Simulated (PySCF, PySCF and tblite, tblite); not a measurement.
# C₈H₁₃N: a path driven as ring inversion, and NMR exchange, part 3 of 4

PySCF and tblite. Atoms count from 0. The steps go on from the part before.

### Step 16. Single-point energy, saddle of leg 2: BP86/pcSseg-1

What the job is given:

```
{"job": {"kind": "sp", "xc": "BP86", "basis": "pcSseg-1", "pop": false}, "charge": 0, "multiplicity": 1}
C      2.338283     0.340923    -0.329661
C      0.903708    -0.181171    -0.332345
C      0.490839    -0.661056     1.059480
C     -0.964190    -1.166656     1.102112
C     -1.675521    -0.993407    -0.238150
C     -1.554787     0.445690    -0.728030
C     -0.077879     0.907007    -0.812441
C      0.080349     2.100157    -0.014841
N      0.174705     3.042639     0.626379
H      3.023857    -0.446689    -0.024721
H      2.627165     0.680191    -1.322878
H      2.443979     1.174908     0.361233
H      0.848988    -1.018570    -1.035051
H      0.614908     0.170583     1.756446
H      1.173088    -1.452394     1.374848
H     -1.518765    -0.614371     1.862931
H     -0.989629    -2.220689     1.383228
H     -1.258460    -1.678428    -0.978436
H     -2.732027    -1.243729    -0.123524
H     -2.095847     1.095703    -0.035480
H     -2.028927     0.544337    -1.706070
H      0.176164     1.175023    -1.845029
```

What it wrote:

```text
coarse grid: 17816 points
cycle   1  E = -367.1604319841  dE =  7.988e-01  |g| = 6.966e-01  |ddm| = 4.283e+00
cycle   2  E = -366.8803470397  dE =  2.801e-01  |g| = 1.289e+00  |ddm| = 1.852e+00
cycle   3  E = -367.2485988657  dE = -3.683e-01  |g| = 4.323e-01  |ddm| = 1.297e+00
cycle   4  E = -367.2888291746  dE = -4.023e-02  |g| = 8.875e-02  |ddm| = 3.377e-01
cycle   5  E = -367.2905209995  dE = -1.692e-03  |g| = 2.204e-02  |ddm| = 1.128e-01
cycle   6  E = -367.2906195980  dE = -9.860e-05  |g| = 8.459e-03  |ddm| = 2.740e-02
cycle   7  E = -367.2906368087  dE = -1.721e-05  |g| = 1.293e-03  |ddm| = 8.030e-03
cycle   8  E = -367.2906372508  dE = -4.421e-07  |g| = 3.239e-04  |ddm| = 1.849e-03
final grid: 170496 points
cycle   9  E = -367.3677870540  dE = -1.028e-04  |g| = 7.533e-03  |ddm| = 5.981e-02
cycle  10  E = -367.3677644496  dE =  2.260e-05  |g| = 1.207e-02  |ddm| = 1.743e-02
cycle  11  E = -367.3678014037  dE = -3.695e-05  |g| = 1.247e-03  |ddm| = 1.117e-02
cycle  12  E = -367.3678017675  dE = -3.638e-07  |g| = 8.615e-04  |ddm| = 1.478e-03
cycle  13  E = -367.3678018750  dE = -1.075e-07  |g| = 2.270e-04  |ddm| = 7.584e-04
cycle  14  E = -367.3678018844  dE = -9.427e-09  |g| = 5.454e-05  |ddm| = 2.133e-04
cycle  15  E = -367.3678018397  dE =  4.466e-08  |g| = 1.047e-05  |ddm| = 5.185e-05
cycle  16  E = -367.3678018398  dE = -2.547e-11  |g| = 2.592e-06  |ddm| = 1.278e-05
converged SCF energy = -367.3678018398
```

Wall time 47 s (1 thread of Arm Neoverse V1, shared host); peak memory 0.56 GiB.

Key values: HOMO -7.45 eV, LUMO -0.40 eV; dipole 4.06 D.

**Single-point energy, minimum 2: BP86/pcSseg-1**

What the job is given:

```
{"job": {"kind": "sp", "xc": "BP86", "basis": "pcSseg-1", "pop": false}, "charge": 0, "multiplicity": 1}
C      2.342600     0.385977    -0.373641
C      0.921847    -0.170093    -0.396989
C      0.561610    -0.822734     0.946058
C     -0.953007    -0.848528     1.187661
C     -1.703255    -0.953489    -0.135196
C     -1.505568     0.324671    -0.956547
C     -0.101521     0.928431    -0.736679
C     -0.140358     1.917782     0.314039
N     -0.179727     2.712552     1.135848
H      3.048187    -0.398582    -0.109166
H      2.620531     0.782021    -1.348891
H      2.426861     1.186536     0.359064
H      0.857628    -0.920823    -1.192197
H      1.043374    -0.271865     1.756120
H      0.958639    -1.839876     0.957953
H     -1.264533     0.065754     1.696770
H     -1.208925    -1.688728     1.834902
H     -1.334108    -1.819614    -0.688418
H     -2.768076    -1.108699     0.044687
H     -2.257261     1.065243    -0.673575
H     -1.641662     0.105891    -2.017324
H      0.217369     1.452382    -1.646372
```

What it wrote:

```text
coarse grid: 17816 points
cycle   1  E = -367.1620571960  dE =  8.025e-01  |g| = 6.955e-01  |ddm| = 4.266e+00
cycle   2  E = -366.8847813380  dE =  2.773e-01  |g| = 1.281e+00  |ddm| = 1.854e+00
cycle   3  E = -367.2509270261  dE = -3.661e-01  |g| = 4.283e-01  |ddm| = 1.295e+00
cycle   4  E = -367.2902878176  dE = -3.936e-02  |g| = 8.998e-02  |ddm| = 3.352e-01
cycle   5  E = -367.2920187246  dE = -1.731e-03  |g| = 2.124e-02  |ddm| = 1.125e-01
cycle   6  E = -367.2921074919  dE = -8.877e-05  |g| = 8.658e-03  |ddm| = 2.630e-02
cycle   7  E = -367.2921252536  dE = -1.776e-05  |g| = 1.158e-03  |ddm| = 8.038e-03
cycle   8  E = -367.2921256103  dE = -3.567e-07  |g| = 3.075e-04  |ddm| = 1.672e-03
final grid: 170496 points
cycle   9  E = -367.3691071192  dE = -1.393e-04  |g| = 7.133e-03  |ddm| = 7.159e-02
cycle  10  E = -367.3690876819  dE =  1.944e-05  |g| = 1.129e-02  |ddm| = 1.626e-02
cycle  11  E = -367.3691193661  dE = -3.168e-05  |g| = 1.786e-03  |ddm| = 1.038e-02
cycle  12  E = -367.3691197896  dE = -4.235e-07  |g| = 1.210e-03  |ddm| = 1.852e-03
cycle  13  E = -367.3691200802  dE = -2.906e-07  |g| = 1.871e-04  |ddm| = 1.036e-03
cycle  14  E = -367.3691200874  dE = -7.244e-09  |g| = 6.328e-05  |ddm| = 2.069e-04
cycle  15  E = -367.3691200884  dE = -9.290e-10  |g| = 1.066e-05  |ddm| = 5.893e-05
converged SCF energy = -367.3691200884
```

Run time: 44 s. Hardware: 1 thread of Arm Neoverse V1, shared host; peak memory 0.56 GiB.

This run: HOMO -7.39 eV, LUMO -0.36 eV; dipole 3.92 D.

### Step 17. Single-point energy, minimum 4: BP86/pcSseg-1

What the job is given:

```
{"job": {"kind": "sp", "xc": "BP86", "basis": "pcSseg-1", "pop": false}, "charge": 0, "multiplicity": 1}
C      1.667965     0.855848     0.623779
C      1.081670    -0.011770    -0.490151
C      0.671023    -1.388479     0.036256
C     -0.458116    -1.311731     1.068949
C     -1.502873    -0.250407     0.696221
C     -1.477498     0.028893    -0.800537
C     -0.126618     0.649714    -1.210462
C     -0.186387     2.071505    -0.967145
N     -0.276733     3.197735    -0.789292
H      2.479339     0.321436     1.114338
H      2.067393     1.782659     0.217503
H      0.922714     1.110452     1.371544
H      1.874059    -0.159361    -1.233681
H      1.539781    -1.875140     0.483549
H      0.356102    -2.005982    -0.807826
H     -0.044869    -1.087629     2.052911
H     -0.931984    -2.293127     1.134601
H     -2.498230    -0.586149     0.991591
H     -1.307396     0.684427     1.225564
H     -2.283966     0.715321    -1.068933
H     -1.635981    -0.899378    -1.352198
H     -0.007904     0.528813    -2.294885
```

What it wrote:

```text
coarse grid: 17816 points
cycle   1  E = -367.1558204487  dE =  8.032e-01  |g| = 7.031e-01  |ddm| = 4.293e+00
cycle   2  E = -366.8530448225  dE =  3.028e-01  |g| = 1.329e+00  |ddm| = 1.913e+00
cycle   3  E = -367.2475575304  dE = -3.945e-01  |g| = 4.223e-01  |ddm| = 1.355e+00
cycle   4  E = -367.2853160384  dE = -3.776e-02  |g| = 1.029e-01  |ddm| = 3.397e-01
cycle   5  E = -367.2876245973  dE = -2.309e-03  |g| = 1.960e-02  |ddm| = 1.236e-01
cycle   6  E = -367.2876990064  dE = -7.441e-05  |g| = 8.636e-03  |ddm| = 2.651e-02
cycle   7  E = -367.2877165542  dE = -1.755e-05  |g| = 1.484e-03  |ddm| = 8.636e-03
cycle   8  E = -367.2877171443  dE = -5.901e-07  |g| = 3.400e-04  |ddm| = 2.205e-03
final grid: 170496 points
cycle   9  E = -367.3651225237  dE = -1.183e-04  |g| = 7.788e-03  |ddm| = 5.765e-02
cycle  10  E = -367.3650977721  dE =  2.475e-05  |g| = 1.264e-02  |ddm| = 1.766e-02
cycle  11  E = -367.3651374160  dE = -3.964e-05  |g| = 1.875e-03  |ddm| = 1.150e-02
cycle  12  E = -367.3651378566  dE = -4.406e-07  |g| = 1.326e-03  |ddm| = 2.103e-03
cycle  13  E = -367.3651382384  dE = -3.818e-07  |g| = 1.602e-04  |ddm| = 1.098e-03
cycle  14  E = -367.3651382432  dE = -4.805e-09  |g| = 6.791e-05  |ddm| = 1.844e-04
cycle  15  E = -367.3651382442  dE = -1.051e-09  |g| = 1.428e-05  |ddm| = 6.717e-05
cycle  16  E = -367.3651382443  dE = -4.900e-11  |g| = 3.398e-06  |ddm| = 2.003e-05
converged SCF energy = -367.3651382443
```

Run time: 48 s. Hardware: 1 thread of Arm Neoverse V1, shared host; peak memory 0.56 GiB.

This run: HOMO -7.38 eV, LUMO -0.30 eV; dipole 4.06 D.

### Step 18. The path in numbers

What the job is given:

```
{"job": {"smiles": "C[C@H]1CCCC[C@H]1C#N", "charge": 0, "mult": 1, "motion": "ring", "what": "6-membered ring", "atoms": [1, 2, 3, 4, 5, 6], "ring": [1, 2, 3, 4, 5, 6], "study": "path", "level": {"kind": "nmr", "xc": "BP86", "basis": "pcSseg-1"}, "fields": [80, 400, 700], "first": 3, "seed": 87, "kind": "path"}, "charge": 0, "multiplicity": 1}
C      2.357905     0.505228    -0.157268
C      0.993750    -0.156623    -0.331183
C      0.495222    -0.757242     0.983692
C     -0.859731    -1.434442     0.797032
C     -1.887308    -0.438439     0.268193
C     -1.412429     0.170864    -1.047495
C     -0.044986     0.848110    -0.867189
C     -0.176610     1.971563     0.030016
N     -0.293189     2.862274     0.738002
H      3.088024    -0.221480     0.192021
H      2.710953     0.919221    -1.100086
H      2.300050     1.311880     0.570953
H      1.082724    -0.960455    -1.072068
H      0.406807     0.036527     1.729508
H      1.224693    -1.482418     1.350846
H     -1.200008    -1.847145     1.748368
H     -0.758148    -2.262496     0.090428
H     -2.847417    -0.935709     0.116630
H     -2.032786     0.357839     1.001994
H     -2.140777     0.901134    -1.407537
H     -1.315645    -0.612355    -1.803500
H      0.298493     1.243550    -1.832208
```

What it wrote:

```text
stationary points (kcal/mol above the start)
  n  kind          group   xTB      DFT    lowest mode
  0  minimum      C1       0.00     0.00      99.9
  1  saddle       C1      10.91    12.24    -212.8
  2  intermediate C1       5.55     6.92      52.0
  3  saddle       C1       6.20     7.44     -67.9
  4  intermediate C1       4.87     6.22     100.1
  5  intermediate C1       7.18     8.54      57.1
  6  saddle       C1      11.96    12.08    -190.0
  7  minimum      C1       1.62     1.58     100.4

GFN2-xTB energies: T/K, barrier G, reaction G (kcal/mol), k forward, k back (1/s)
 150.00    12.02     1.72   9.31e-06    0.00301
 200.00    12.03     1.72      0.283       21.5
 250.00    12.06     1.72        137   4.33e+03
 298.15    12.11     1.72   7.26e+03   1.31e+05
 350.00    12.18     1.71   1.52e+05   1.78e+06
 400.00    12.27     1.71   1.34e+06   1.15e+07
 500.00    12.49     1.71   2.74e+07   1.52e+08

BP86/pcSseg-1 + D3(BJ) energies: T/K, barrier G, reaction G (kcal/mol), k forward, k back (1/s)
 150.00    12.18     1.69   2.98e-06   0.000851
 200.00    12.20     1.68      0.104       7.16
 250.00    12.24     1.68       55.5   1.63e+03
 298.15    12.29     1.68   3.21e+03   5.45e+04
 350.00    12.37     1.68   7.25e+04   8.06e+05
 400.00    12.46     1.67   6.78e+05   5.56e+06
 500.00    12.69     1.67   1.53e+07   8.22e+07
```

Barriers by level (kcal/mol; entropies in cal/(mol K)). Zero-point and thermal terms come from xTB in every row. ΔG‡ leaves symmetry out; the rate counts one path and all 3 saddles; effective ΔG‡, where given, is the barrier that would give that rate by Eyring's equation alone:

| level | ΔE‡ | with zero-point | ΔH‡ | ΔS‡ | ΔG‡ (298 K) | ΔE of reaction | k at 298 K (1/s) | effective ΔG‡ |
| --- | --- | --- | --- | --- | --- | --- | --- | --- |
| GFN2-xTB | 11.96 | 12.09 | 11.89 | -0.7 | 12.11 | 1.62 | 7.3e+03 | 12.19 |
| BP86/pcSseg-1 + D3(BJ) | 12.24 | 12.23 | 12.01 | -1.0 | 12.29 | 1.58 | 3.2e+03 | 12.67 |

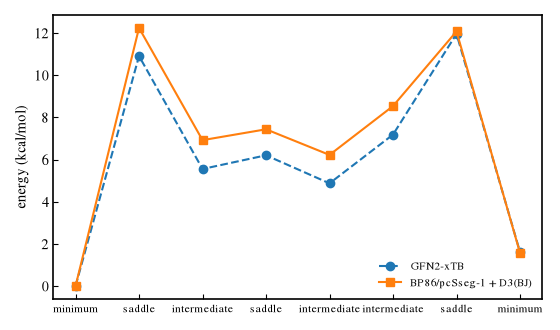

The xTB stationary points, at both levels.

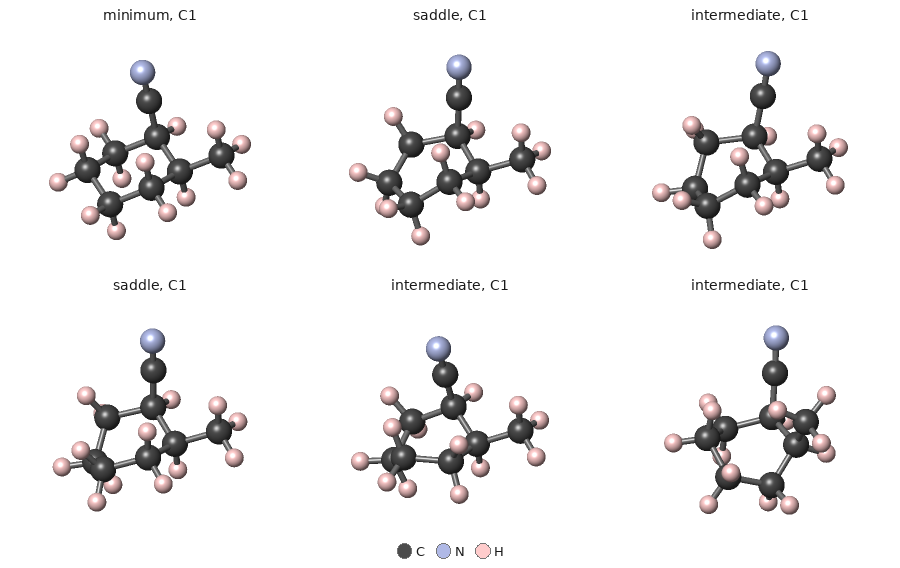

The stationary points in order.

Sites that the driver pairs across this motion, and where their lines would merge (no couplings; faster rotations or exchange between molecules can average them sooner):

| nucleus | sites: shielding (ppm) | proton frequency (MHz) | spread (Hz) | coalescence (K) | lines at 298 K |
| --- | --- | --- | --- | --- | --- |
| ¹³C | C0: 158.0; C0 (end): 166.6 | 700 | 1515 | not given | – |
| ¹³C | C3: 150.1; C3 (end): 158.2 | 700 | 1414 | not given | – |
| ¹³C | C5: 146.3; C5 (end): 152.1 | 700 | 1032 | not given | – |
| ¹³C | C1: 140.8; C1 (end): 145.8 | 700 | 886 | not given | – |
| ¹³C | C4: 154.7; C4 (end): 150.6 | 700 | 721 | not given | – |
| ¹H | H12: 30.25; H12 (end): 29.53 | 700 | 510 | not given | – |
| ¹⁵N | N8: -33.7; N8 (end): -27.4 | 700 | 451 | not given | – |
| ¹³C | C6: 145.0; C6 (end): 147.4 | 700 | 409 | not given | – |

A dash: the driver gave no coalescence for this row (it judged the minor form too scarce).

Rows that set an atom against itself at the end compare its shielding in the two forms.

### Step 19. Shieldings, start: PBE0/def2-SVP

What the job is given:

```
{"job": {"kind": "nmr", "xc": "PBE0", "basis": "def2-SVP", "pop": false}, "charge": 0, "multiplicity": 1}
C      2.357905     0.505228    -0.157268
C      0.993750    -0.156623    -0.331183
C      0.495222    -0.757242     0.983692
C     -0.859731    -1.434442     0.797032
C     -1.887308    -0.438439     0.268193
C     -1.412429     0.170864    -1.047495
C     -0.044986     0.848110    -0.867189
C     -0.176610     1.971563     0.030016
N     -0.293189     2.862274     0.738002
H      3.088024    -0.221480     0.192021
H      2.710953     0.919221    -1.100086
H      2.300050     1.311880     0.570953
H      1.082724    -0.960455    -1.072068
H      0.406807     0.036527     1.729508
H      1.224693    -1.482418     1.350846
H     -1.200008    -1.847145     1.748368
H     -0.758148    -2.262496     0.090428
H     -2.847417    -0.935709     0.116630
H     -2.032786     0.357839     1.001994
H     -2.140777     0.901134    -1.407537
H     -1.315645    -0.612355    -1.803500
H      0.298493     1.243550    -1.832208
```

What it wrote:

```text
coarse grid: 17816 points
cycle   1  E = -366.6012715847  dE =  1.057e+00  |g| = 5.075e-01  |ddm| = 4.901e+00
cycle   2  E = -366.4930604091  dE =  1.082e-01  |g| = 8.771e-01  |ddm| = 1.311e+00
cycle   3  E = -366.6627143474  dE = -1.697e-01  |g| = 1.840e-01  |ddm| = 7.973e-01
cycle   4  E = -366.6703604655  dE = -7.646e-03  |g| = 4.441e-02  |ddm| = 2.192e-01
cycle   5  E = -366.6707925851  dE = -4.321e-04  |g| = 1.042e-02  |ddm| = 7.321e-02
cycle   6  E = -366.6708171996  dE = -2.461e-05  |g| = 2.835e-03  |ddm| = 1.883e-02
cycle   7  E = -366.6708191472  dE = -1.948e-06  |g| = 3.748e-04  |ddm| = 3.397e-03
final grid: 170496 points
cycle   8  E = -366.7258453922  dE = -7.636e-05  |g| = 8.932e-03  |ddm| = 8.035e-02
cycle   9  E = -366.7258395502  dE =  5.842e-06  |g| = 1.024e-02  |ddm| = 2.379e-02
cycle  10  E = -366.7258667675  dE = -2.722e-05  |g| = 9.101e-04  |ddm| = 1.360e-02
cycle  11  E = -366.7258669313  dE = -1.638e-07  |g| = 3.899e-04  |ddm| = 1.995e-03
cycle  12  E = -366.7258669575  dE = -2.619e-08  |g| = 1.888e-04  |ddm| = 4.186e-04
cycle  13  E = -366.7258669650  dE = -7.456e-09  |g| = 4.757e-05  |ddm| = 1.780e-04
cycle  14  E = -366.7258669655  dE = -5.214e-10  |g| = 4.410e-06  |ddm| = 5.592e-05
converged SCF energy = -366.7258669655

GIAO shielding tensors (ppm)
atom      isotropic    diamagn.    paramagn.     s11        s22        s33       span
  0 C      174.009     245.037     -71.028    156.610    168.970    196.449     39.839
  1 C      160.403     248.653     -88.250    155.912    158.267    167.031     11.120
  2 C      164.481     249.202     -84.722    158.294    159.053    176.096     17.802
  3 C      168.705     247.893     -79.189    166.211    169.305    170.597      4.387
  4 C      172.746     247.897     -75.151    168.118    173.774    176.347      8.229
  5 C      164.994     247.339     -82.345    160.308    164.054    170.619     10.311
  6 C      163.919     253.728     -89.808    150.521    168.469    172.768     22.247
  7 C       81.944     277.098    -195.154    -25.343    -18.879    290.054    315.397
  8 N       -5.368     330.081    -335.449   -159.030   -154.102    297.028    456.057
  9 H       30.871      29.475       1.396     26.269     28.504     37.840     11.571
 10 H       30.948      29.528       1.419     26.606     28.147     38.090     11.485
 11 H       30.502      31.267      -0.765     26.450     30.023     35.032      8.582
 12 H       30.491      34.357      -3.866     26.260     29.719     35.496      9.236
 13 H       30.332      34.725      -4.394     27.886     29.083     34.026      6.140
 14 H       30.356      31.887      -1.531     24.883     29.623     36.561     11.678
 15 H       30.085      29.499       0.586     25.068     27.865     37.322     12.254
 16 H       30.769      31.944      -1.175     26.835     28.571     36.900     10.065
 17 H       30.317      28.654       1.663     25.210     27.913     37.829     12.619
 18 H       30.094      32.705      -2.611     26.564     28.561     35.158      8.594
 19 H       29.901      29.704       0.197     25.155     27.781     36.767     11.612
 20 H       30.473      32.004      -1.531     26.803     27.935     36.681      9.878
 21 H       29.305      30.555      -1.250     25.878     26.777     35.261      9.383
```

Wall time 29 s (1 thread of Arm Neoverse V1, shared host); peak memory 0.91 GiB.

Key values: HOMO -8.63 eV, LUMO 0.97 eV; dipole 3.75 D.

### Step 20. Single-point energy, saddle of leg 5: PBE0/def2-SVP

What the job is given:

```
{"job": {"kind": "sp", "xc": "PBE0", "basis": "def2-SVP", "pop": false}, "charge": 0, "multiplicity": 1}
C      1.407650     0.951619     0.771761
C      1.097477     0.047268    -0.416882
C      0.793723    -1.393559    -0.014861
C     -0.360280    -1.480409     0.981977
C     -1.522192    -0.493923     0.738749
C     -1.456748     0.439217    -0.490010
C     -0.107873     0.536176    -1.237791
C      0.095437     1.895417    -1.676659
N      0.254224     2.976424    -2.014965
H      2.231723     0.536811     1.348525
H      1.696894     1.940755     0.422176
H      0.548380     1.061151     1.425571
H      1.972626     0.047226    -1.078580
H      1.679835    -1.851849     0.428686
H      0.549869    -1.960435    -0.917182
H      0.037503    -1.303002     1.982360
H     -0.742768    -2.502515     0.973973
H     -2.450873    -1.062050     0.666828
H     -1.620050     0.131246     1.627989
H     -1.740763     1.442462    -0.163462
H     -2.209408     0.126849    -1.216198
H     -0.154387    -0.084881    -2.142005
```

What it wrote:

```text
coarse grid: 17816 points
cycle   1  E = -366.5821315612  dE =  1.036e+00  |g| = 5.075e-01  |ddm| = 4.872e+00
cycle   2  E = -366.4642814862  dE =  1.179e-01  |g| = 9.024e-01  |ddm| = 1.391e+00
cycle   3  E = -366.6439481132  dE = -1.797e-01  |g| = 1.710e-01  |ddm| = 8.672e-01
cycle   4  E = -366.6504580851  dE = -6.510e-03  |g| = 4.915e-02  |ddm| = 1.972e-01
cycle   5  E = -366.6509991920  dE = -5.411e-04  |g| = 1.068e-02  |ddm| = 7.737e-02
cycle   6  E = -366.6510261191  dE = -2.693e-05  |g| = 2.611e-03  |ddm| = 1.999e-02
cycle   7  E = -366.6510277438  dE = -1.625e-06  |g| = 4.936e-04  |ddm| = 3.415e-03
final grid: 170496 points
cycle   8  E = -366.7058419395  dE = -7.305e-05  |g| = 8.972e-03  |ddm| = 7.624e-02
cycle   9  E = -366.7058334614  dE =  8.478e-06  |g| = 1.076e-02  |ddm| = 2.190e-02
cycle  10  E = -366.7058632145  dE = -2.975e-05  |g| = 1.087e-03  |ddm| = 1.331e-02
cycle  11  E = -366.7058634196  dE = -2.051e-07  |g| = 5.900e-04  |ddm| = 2.040e-03
cycle  12  E = -366.7058634904  dE = -7.074e-08  |g| = 1.558e-04  |ddm| = 5.611e-04
cycle  13  E = -366.7058634956  dE = -5.204e-09  |g| = 4.134e-05  |ddm| = 1.747e-04
cycle  14  E = -366.7058634960  dE = -3.978e-10  |g| = 6.711e-06  |ddm| = 5.114e-05
converged SCF energy = -366.7058634960
```

Wall time 16 s (1 thread of Arm Neoverse V1, shared host); peak memory 0.72 GiB.

This run: HOMO -8.59 eV, LUMO 0.86 eV; dipole 4.12 D.

[end of part 3 of 4]
